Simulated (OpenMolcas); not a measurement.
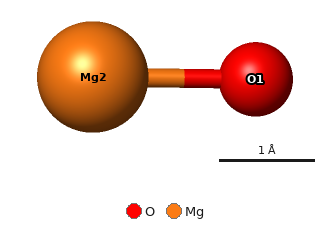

The structure (ball-and-stick view, seen on its broad side; atoms are numbered from 1 in the order of the input). Sticks mark near contacts.

**Single-point calculation, with input and output: MgO**

The run: single-point calculation of MgO (magnesium oxide). Method and program: HF/STO-3G, UHF (OpenMolcas 26.06).

The geometry comes from this level: PBE0-D4/def2-TZVP.

**The input**
```
&GATEWAY
 BasLib=$CurrDir
 Coord
 2
 angstrom
 O        0.000000       0.000000      -0.045320
 Mg       0.000000       0.000000       1.687290
 Basis=STO-3G
 Group=NoSym

&SEWARD

&SCF
 UHF
 Scramble=0.25
 PrOrbitals=1 1
```

Launch command:
```bash
export MOLCAS_MEM=1860
pymolcas step1.input > step1.log
```

**The program's output**
```
--- Start Module: gateway ---

                                              &GATEWAY

                       available to each process: 1.9 GB of memory, 1 thread

 Basis Set     1 Label: O.STO-3G
 Basis set is read from library:.
 basistype.tbl is not found

 Basis Set     2 Label: MG.STO-3G
 Basis set is read from library:.
 basistype.tbl is not found

++    Symmetry information:
      ---------------------

                    Character Table for C1

                             E
                    a        1  x, y, xy, Rz, z, xz, Ry, yz, Rx, I
--

++    Basis set information:
      ----------------------

      Basis set label: O.STO-3G.........

      Electronic valence basis set:
      ------------------
      Associated Effective Charge   8.000000 au
      Associated Actual Charge      8.000000 au
      Nuclear Model: Point charge

      Shell  nPrim  nBasis  Cartesian Spherical Contaminant
         s       6       2        X
         p       3       1        X

      Basis set label: MG.STO-3G.........

      Electronic valence basis set:
      ------------------
      Associated Effective Charge  12.000000 au
      Associated Actual Charge     12.000000 au
      Nuclear Model: Point charge

      Shell  nPrim  nBasis  Cartesian Spherical Contaminant
         s       9       3        X
         p       6       2        X
--

++    Molecular structure info:
      -------------------------

                    ************************************************
                    **** Cartesian Coordinates / bohr, angstrom ****
                    ************************************************

     Center  Label                x              y              z                     x              y              z
        1      O1               0.000000       0.000000      -0.085642              0.000000       0.000000      -0.045320
        2      MG2              0.000000       0.000000       3.188516              0.000000       0.000000       1.687290
--

            Nuclear Potential Energy             29.32051195 au

--- Stop Module: gateway /rc=_RC_ALL_IS_WELL_ ---

--- Start Module: seward ---

                                              &SEWARD

                       available to each process: 1.9 GB of memory, 1 thread

               SEWARD will generate:
                  Multipole Moment integrals up to order  2
                  Kinetic Energy integrals
                  Nuclear Attraction integrals (point charge)
                  One-Electron Hamiltonian integrals
                  Velocity integrals
                  Orbital angular momentum around (  0.0000   0.0000   1.8786 )
                  Velocity quadrupole around (  0.0000   0.0000   1.8786 )
                  Two-Electron Repulsion integrals

                   Integrals are discarded if absolute value <: 1.00E-14
                   Integral cutoff threshold is set to       <: 1.00E-16

            Nuclear Potential Energy             29.32051195 au

      Basis set specifications :
      Symmetry species         a
      Basis functions           14

--- Stop Module: seward /rc=_RC_ALL_IS_WELL_ ---

--- Start Module: scf ---

                                                &SCF

                       available to each process: 1.9 GB of memory, 1 thread

++    Input section:
      --------------

      Header of the integral files:

      Cartesian coordinates in angstrom:
      -----------------------------------------------------
      No.  Label        X            Y            Z
      -----------------------------------------------------
       1   O1         0.00000000   0.00000000  -0.04532000
       2   MG2        0.00000000   0.00000000   1.68729000
      -----------------------------------------------------
      Nuclear repulsion energy =   29.32051195
--

++    Orbital specifications:
      -----------------------

      Symmetry species               1
                                     a
      Frozen orbitals                0
      Occupied orbitals alpha       10
      Occupied orbitals beta        10
      Secondary orbitals alpha       4
      Secondary orbitals beta        4
      Deleted orbitals               0
      Total number of orbitals      14
      Number of basis functions     14
--

      Molecular charge                           0.000

++    Optimization specifications:
      ----------------------------

      SCF Algorithm: Conventional USCF
      D(i)-D(i-1) density differences are used
      Number of density matrices in core                 5
      Maximum number of NDDO SCF iterations            400
      Maximum number of HF SCF iterations              400
      Threshold for SCF energy change             1.00E-09
      Threshold for density matrix                1.00E-04
      Threshold for Fock matrix                   1.50E-04
      Threshold for linear dependence             1.00E-09
      Threshold at which DIIS is turned on        1.50E-01
      Maximum depth in the DIIS procedure                5
      Maximum depth in the BFGS Hessian update          30
      Threshold at which QNR/C2DIIS is turned on  7.50E-02
      Threshold for Norm(delta) (QNR/C2DIIS)      1.00E-03
      All orbitals punched on: UHFORB
--

      Input vectors read from INPORB
      Orbital file label: *Guess orbitals
      Start orbitals are scrambled in order to introduce symmetry breaking

++ Convergence information
                               UHF SCF        iterations: Energy and convergence statistics

Iter     Tot. SCF        One-elec.       Two-elec.     Energy      Max Dij or  Max Fij      DNorm      TNorm      AccCon     Time
         Energy          Energy          Energy        Change      Delta Norm                                                in Sec.
   1  -270.118956965  -444.637534245   145.198065328   0.00E+00    6.08E-01*   1.81E-01*    6.65E+00   5.27E+01   None         0.
   2  -267.956403632  -436.196807608   138.919892024   2.16E+00*   6.19E-01*   4.07E-01*    5.96E+00   5.25E+01   EDIIS        0.
   3  -269.860583027  -438.737914687   139.556819708  -1.90E+00*   1.79E-01*   1.51E-01*    4.25E+00   5.25E+01   EDIIS        0.
   4  -270.711595900  -441.674506999   141.642399148  -8.51E-01*   2.18E-01*   5.24E-02*    1.52E+00   5.24E+01   EDIIS        0.
   5  -270.735458683  -441.157631653   141.101661019  -2.39E-02*   2.52E-01*   5.28E-02*    6.70E-01   5.24E+01   EDIIS        0.
   6  -270.755875293  -441.410248259   141.333861015  -2.04E-02*   2.78E-01*   5.71E-02*    5.73E-01   5.24E+01   EDIIS        0.
   7  -270.779895077  -441.117243095   141.016836067  -2.40E-02*   2.29E-01*   5.55E-02*    6.07E-01   5.24E+01   EDIIS        0.
   8  -270.805361559  -441.188639996   141.062766485  -2.55E-02*   2.17E-01*   5.29E-02*    5.35E-01   5.24E+01   EDIIS        0.
   9  -270.825775550  -441.164227348   141.017939847  -2.04E-02*   1.49E-01*   3.66E-02*    4.94E-01   5.24E+01   EDIIS        0.
  10  -270.837811657  -441.182784584   141.024460975  -1.20E-02*   6.76E-02*   9.56E-02*    3.72E-01   5.24E+01   c2DIIS       0.
  11  -270.847643040  -441.250893203   141.082738212  -9.83E-03*   6.44E-02*   1.63E-02*    3.12E-01   5.24E+01   QNRc2DIIS    0.
  12  -270.848956832  -441.240317571   141.070848787  -1.31E-03*   1.71E-01*   1.17E-02*    1.02E-01   5.24E+01   QNRc2DIIS    0.
  13  -270.850856009  -441.240636379   141.069268419  -1.90E-03*   1.28E-01*   1.05E-02*    2.48E-01   5.24E+01   QNRc2DIIS    0.
  14  -270.851883605  -441.239319153   141.066923597  -1.03E-03*   2.47E-01*   1.25E-02*    1.72E-01   5.24E+01   QNRc2DIIS    0.
  15  -270.852477819  -441.231112771   141.058123001  -5.94E-04*   6.58E-02*   1.64E-02*    3.40E-01   5.24E+01   QNRc2DIIS    0.
  16  -270.853783027  -441.233820099   141.059525120  -1.31E-03*   7.31E-01*   1.36E-02*    9.49E-02   5.24E+01   QNRc2DIIS    0.
  17  -270.857102478  -441.250475643   141.072861213  -3.32E-03*   2.59E-01*   7.60E-03*    1.02E+00   5.24E+01   QNRc2DIIS    0.
  18  -270.857624207  -441.256340253   141.078204094  -5.22E-04*   7.75E-02*   1.61E-03*    3.66E-01   5.24E+01   QNRc2DIIS    0.
  19  -270.857655987  -441.252025217   141.073857279  -3.18E-05*   1.71E-02*   1.03E-03*    1.10E-01   5.24E+01   QNRc2DIIS    0.
  20  -270.857664572  -441.252926982   141.074750458  -8.59E-06*   2.22E-03*   1.64E-04*    2.53E-02   5.24E+01   QNRc2DIIS    0.
  21  -270.857665053  -441.252030472   141.073853468  -4.81E-07*   1.17E-03*   1.05E-04     3.69E-03   5.24E+01   QNRc2DIIS    0.
  22  -270.857665166  -441.251866766   141.073689649  -1.13E-07*   2.72E-04    1.90E-05     2.04E-03   5.24E+01   QNRc2DIIS    0.
  23  -270.857665171  -441.251839972   141.073662850  -5.17E-09*   7.52E-05    6.83E-06     4.34E-04   5.24E+01   QNRc2DIIS    0.
  24  -270.857665172  -441.251845982   141.073668859  -6.60E-10    2.00E-05    2.13E-06     1.34E-04   5.24E+01   QNRc2DIIS    0.

       Convergence after  24 Iterations
--

 *****************************************************************************************************************************
 *                                             SCF/KS-DFT Program, Final results                                             *
 *                                                       Final Results                                                       *
 *****************************************************************************************************************************

::    Total SCF energy                               -270.8576651717
      One-electron energy                            -441.2518459818
      Two-electron energy                             141.0736688586
      Nuclear repulsion energy                         29.3205119515
      Kinetic energy (interpolated)                   268.3112933961
      Virial theorem                                    1.0094903638
      Total spin, S(S+1)                                1.0029790203
      Total spin, S                                     0.6193654543
      Max non-diagonal density matrix element           0.0000080508
      Max non-diagonal Fock matrix element              0.0000031912

      All orbitals with orbital energies smaller than  E(LUMO)+0.5 are printed

++    Molecular orbitals:
      -------------------

      Title: UHF orbitals (alpha)

      Molecular orbitals for symmetry species 1: a

          Orbital            1         2         3         4         5         6         7         8         9        10
          Energy          -48.4209  -19.9625   -3.5480   -1.9895   -1.9880   -1.9822   -1.0436   -0.3257   -0.2337   -0.2335
          Occ. No.          1.0000    1.0000    1.0000    1.0000    1.0000    1.0000    1.0000    1.0000    1.0000    1.0000

          Orbital           11        12        13
          Energy            0.3617    0.5883    0.5951
          Occ. No.          0.0000    0.0000    0.0000

--

      All orbitals with orbital energies smaller than  E(LUMO)+0.5 are printed

++    Molecular orbitals:
      -------------------

      Title: UHF orbitals (beta)

      Molecular orbitals for symmetry species 1: a

          Orbital            1         2         3         4         5         6         7         8         9        10
          Energy          -48.4381  -19.9389   -3.5832   -2.0163   -2.0019   -1.9996   -0.8894   -0.2472   -0.1835   -0.0790
          Occ. No.          1.0000    1.0000    1.0000    1.0000    1.0000    1.0000    1.0000    1.0000    1.0000    1.0000

          Orbital           11        12        13        14
          Energy            0.4348    0.5248    0.6284    0.8252
          Occ. No.          0.0000    0.0000    0.0000    0.0000

--

++    Molecular charges:
      ------------------

      Mulliken charges per centre and basis function type
      ---------------------------------------------------

                            O1                      MG2
                     alpha        beta       alpha        beta
      1s           1.9793      1.9694      2.1742      2.8691
      2px          0.9765      0.3039      1.0235      1.0147
      2pz          0.7778      0.8640      1.0688      1.2975
      2py          0.9735      0.6501      1.0265      1.0313
      Total        4.7070      3.7874      5.2930      6.2126
      Total              8.4944                 11.5056

      Charge           -0.4944                  0.4944

      Total electronic charge=   20.000000

      Total            charge=   -0.000000
--

++    Molecular orbitals:
      -------------------

      Title: Natural orbitals

      Molecular orbitals for symmetry species 1: a

          Orbital            1         2         3         4         5         6         7         8         9        10
          Energy          -48.4294  -19.9480   -3.5602   -1.9675   -1.9921   -0.7855   -1.9941   -0.4326   -0.2355    0.1207
          Occ. No.          2.0000    2.0000    2.0000    2.0000    2.0000    2.0000    2.0000    1.9995    1.9991    1.0001

          Orbital           11        12        13        14
          Energy            0.1208    0.5596    0.8451    0.5622
          Occ. No.          0.9999    0.0009    0.0005    0.0000

--

++    Molecular properties:
      ---------------------

      Charge (e):
                      =   -0.0000
      Dipole Moment (debye):
      Origin of the operator (angstrom)=    0.0000    0.0000    0.9941
                   X=  3.4951E-05               Y= -9.5070E-06               Z=  3.5499E+00           Total=  3.5499E+00
      Quadrupole Moment (debye*angstrom):
      Origin of the operator (angstrom)=    0.0000    0.0000    0.9941
                  XX= -9.6437E+00              XY= -4.2015E-01              XZ=  3.0517E-05              YY= -9.9709E+00
                  YZ= -9.5974E-06              ZZ= -1.4279E+01
      In traceless form (debye*angstrom)
                  XX=  2.4813E+00              XY= -6.3022E-01              XZ=  4.5776E-05              YY=  1.9904E+00
                  YZ= -1.4396E-05              ZZ= -4.4717E+00
--

--- Stop Module: scf /rc=_RC_ALL_IS_WELL_ ---

.##################.
.# Happy landing! #.
.##################.

    Timing: Wall=1.75 User=1.39 System=0.32
```

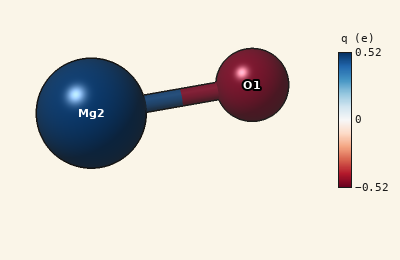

Mulliken charges, as the colour of each atom (ball-and-stick view, seen at an oblique angle; atoms are numbered from 1 in the order of the input). By element: O −0.49 and Mg +0.49 e.

**Results in brief**

```csv
quantity,value
outcome,converged
total energy,−270.857665 hartree
basis functions,14
⟨S²⟩,1.003
HOMO,−2.15 eV
LUMO,9.84 eV
dipole moment,3.55 debye
hardware,"1 thread of Intel Xeon (Sapphire Rapids), 64 GiB of memory available, shared host"
wall time,1.9 s
peak memory,0.37 GiB
```

**Remarks**

Also noted for this run: spin contamination. ⟨S²⟩ is 1.00 against 0.00 for a pure state: the solution is spin-contaminated.
